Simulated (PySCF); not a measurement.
# Geometry relaxation of C2H2F3

C2H2F3, multiplicity 2, computed with PBE0-D3(BJ)/def2-SVP geometry optimisation, gas phase (PySCF 2.14.0).

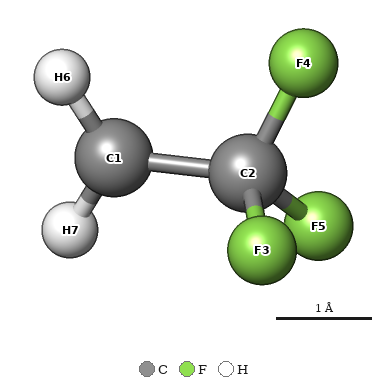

*The structure as given in the input (ball-and-stick view, seen at a tilt; atoms are numbered from 1 in the order of the input).*

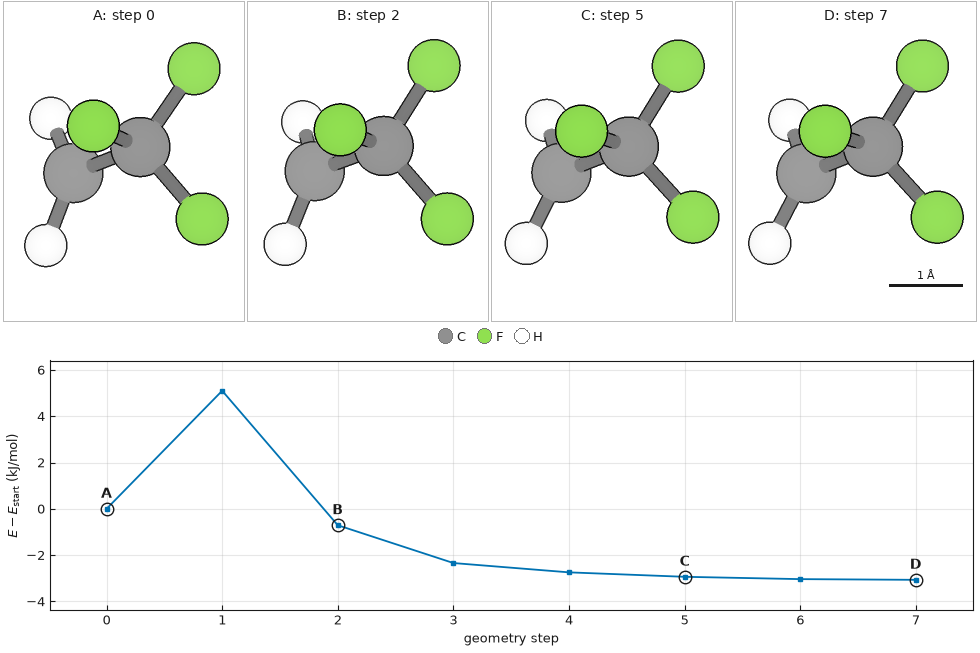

*Frames of the relaxation (ball-and-stick view, seen at a tilt) above the curves, on which the letters mark them (steps are counted from 0).*

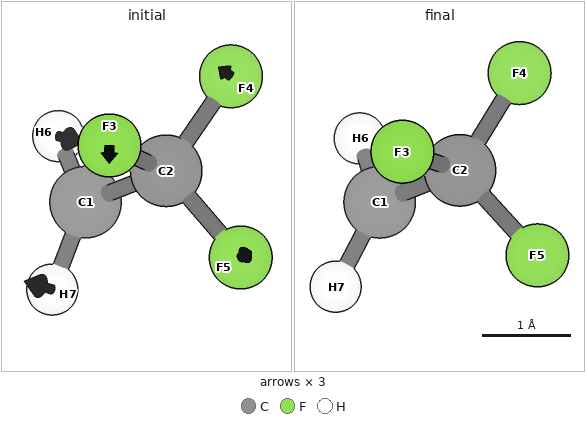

*Before (left) and after (right) the relaxation, at one scale (ball-and-stick view, seen at a tilt). The black arrows give the displacements, magnified 3 times.*

The largest move after the best rigid fit is that of H7, 0.14 Å. By element the largest moves are H 0.14 Å, F 0.07 Å, C 0.02 Å. Among the contacts that change: C1–H6 1.071 → 1.090 Å, C2–F3 1.360 → 1.342 Å, C1–C2 1.470 → 1.481 Å, C2–F4 1.340 → 1.335 Å. The energy falls by 3.07 kJ/mol in 7 geometry steps. Largest force component: 0.97 eV/Å at the start, 0.018 eV/Å at the end. (Atoms are counted from 1 in the order of the input.)

These pictures come from the run below.

## Input file
```
{"job": {"xc": "PBE0", "basis": "def2-SVP", "d3": "d3bj", "grid": 1, "kind": "geom"}, "charge": 0, "multiplicity": 2}
C     -0.681729     0.840743    -0.358331
C     -1.447633    -0.202621     0.337720
F     -2.677459     0.228077     0.727321
F     -0.844672    -0.636524     1.453383
F     -1.675171    -1.281489    -0.431205
H      0.013027     1.437041     0.197130
H     -0.871904     1.015077    -1.397950
```

The first line tells a small driver script what to run in PySCF; the rest is the geometry in Å.

Launch command:
```bash
OMP_NUM_THREADS=1 python <driver script> task.json out
```

## Log
```
step   0  E = -376.23170565  max force = 0.018899
step   1  E = -376.22976294  max force = 0.036355
step   2  E = -376.23197585  max force = 0.012506
step   3  E = -376.23259772  max force = 0.004368
step   4  E = -376.23275101  max force = 0.002411
step   5  E = -376.23282413  max force = 0.003553
step   6  E = -376.23286234  max force = 0.001585
step   7  E = -376.23287398  max force = 0.000356
optimisation converged
```

## Trajectory as extended XYZ (Å, eV, eV/Å), 8 frames, from step=0 to step=7
```
7
Properties=species:S:1:pos:R:3:forces:R:3 step=0 energy=-10237.78617
C    -0.6817    0.8407   -0.3583   -0.1865  -0.5001   0.2413
C    -1.4476   -0.2026    0.3377   -0.9718  -0.7117   0.5967
F    -2.6775    0.2281    0.7273    0.5155   0.0745  -0.2521
F    -0.8447   -0.6365    1.4534    0.1407   0.2286  -0.2414
F    -1.6752   -1.2815   -0.4312    0.2147   0.3289  -0.0252
H     0.0130    1.4370    0.1971    0.4363   0.4331   0.3654
H    -0.8719    1.0151   -1.3980   -0.1489   0.1467  -0.6846
7
Properties=species:S:1:pos:R:3:forces:R:3 step=1 energy=-10237.73331
C    -1.1785    1.0678   -0.1923   -0.2450   0.0760   0.0988
C    -1.2631   -0.3348    0.2863    1.8695   0.1860  -0.7621
F    -2.4471   -0.7857    0.6119   -0.7930  -0.0566   0.2542
F    -0.4338   -0.4953    1.3289   -0.3383  -0.1032   0.2318
F    -0.7824   -1.1327   -0.6982   -0.2998  -0.1478   0.1235
H    -0.6260    1.7847    0.4159   -0.0905   0.0463  -0.0148
H    -1.4542    1.2954   -1.2232   -0.1029  -0.0006   0.0686
7
Properties=species:S:1:pos:R:3:forces:R:3 step=2 energy=-10237.79353
C    -1.1577    1.0694   -0.1899    0.1204  -0.1516  -0.1449
C    -1.2115   -0.3422    0.2698    0.6431  -0.0693  -0.1224
F    -2.4332   -0.7346    0.5946   -0.6118  -0.0575   0.0619
F    -0.4460   -0.5351    1.3545    0.0074   0.0275  -0.2859
F    -0.7880   -1.1842   -0.7014   -0.0194   0.3087   0.3821
H    -0.6559    1.8328    0.4042   -0.0438  -0.0609   0.0976
H    -1.4928    1.2933   -1.2028   -0.0959   0.0032   0.0116
7
Properties=species:S:1:pos:R:3:forces:R:3 step=3 energy=-10237.81045
C    -1.1477    1.0614   -0.2037    0.2246  -0.0248  -0.0198
C    -1.1976   -0.3417    0.2656    0.0510  -0.0739  -0.0853
F    -2.4462   -0.7061    0.5846   -0.0463  -0.0819   0.0289
F    -0.4379   -0.5327    1.3495   -0.0754   0.0414  -0.1273
F    -0.7764   -1.1938   -0.6847   -0.0500   0.1033   0.1610
H    -0.6634    1.8120    0.4197   -0.0473   0.0453   0.0045
H    -1.5158    1.3003   -1.2019   -0.0567  -0.0094   0.0380
7
Properties=species:S:1:pos:R:3:forces:R:3 step=4 energy=-10237.81462
C    -1.1283    1.0587   -0.2056    0.0866   0.0098  -0.1078
C    -1.1931   -0.3432    0.2618   -0.1128  -0.0272   0.0790
F    -2.4510   -0.7012    0.5784    0.1240   0.0121  -0.0245
F    -0.4397   -0.5381    1.3441   -0.0031   0.0242   0.0898
F    -0.7746   -1.1991   -0.6768   -0.0273  -0.0125  -0.0730
H    -0.6694    1.8253    0.4180   -0.0289  -0.0216   0.0326
H    -1.5290    1.2970   -1.1908   -0.0385   0.0153   0.0040
7
Properties=species:S:1:pos:R:3:forces:R:3 step=5 energy=-10237.81661
C    -1.1177    1.0560   -0.2145    0.0630   0.0029  -0.0206
C    -1.1894   -0.3433    0.2606   -0.1827   0.0105   0.0390
F    -2.4485   -0.6971    0.5761    0.0826   0.0304  -0.0086
F    -0.4419   -0.5337    1.3474    0.0350   0.0041   0.0574
F    -0.7764   -1.2028   -0.6751    0.0425  -0.0691  -0.0761
H    -0.6733    1.8184    0.4244   -0.0246   0.0161  -0.0010
H    -1.5380    1.3020   -1.1897   -0.0156   0.0049   0.0099
7
Properties=species:S:1:pos:R:3:forces:R:3 step=6 energy=-10237.81765
C    -1.1077    1.0538   -0.2193    0.0191  -0.0135   0.0015
C    -1.1882   -0.3446    0.2597   -0.0815   0.0503   0.0081
F    -2.4473   -0.6915    0.5749    0.0373   0.0078  -0.0077
F    -0.4424   -0.5335    1.3494    0.0197  -0.0163   0.0028
F    -0.7765   -1.2071   -0.6761    0.0208  -0.0442  -0.0039
H    -0.6793    1.8189    0.4273   -0.0141   0.0144  -0.0033
H    -1.5438    1.3034   -1.1867   -0.0013   0.0013   0.0025
7
Properties=species:S:1:pos:R:3:forces:R:3 step=7 energy=-10237.81797
C    -1.1024    1.0534   -0.2215    0.0016  -0.0183   0.0097
C    -1.1875   -0.3444    0.2593    0.0024   0.0032  -0.0056
F    -2.4461   -0.6877    0.5742   -0.0114   0.0070   0.0068
F    -0.4412   -0.5365    1.3489    0.0021   0.0109  -0.0082
F    -0.7774   -1.2107   -0.6751    0.0069  -0.0076   0.0003
H    -0.6851    1.8214    0.4289   -0.0074   0.0076  -0.0015
H    -1.5454    1.3039   -1.1856    0.0058  -0.0027  -0.0015
```

## Key numbers

| quantity | value |
| --- | --- |
| outcome | converged |
| total energy | −376.232874 hartree |
| ⟨S²⟩ | 0.754 |
| dipole moment | 2.09 D |
| point group | C1 |
| hardware | 1 CPU thread, shared host |
| wall time | 21 s |
| peak memory | 0.35 GiB |

Hardware: one thread of Arm Neoverse V1. The machine was shared with other jobs.
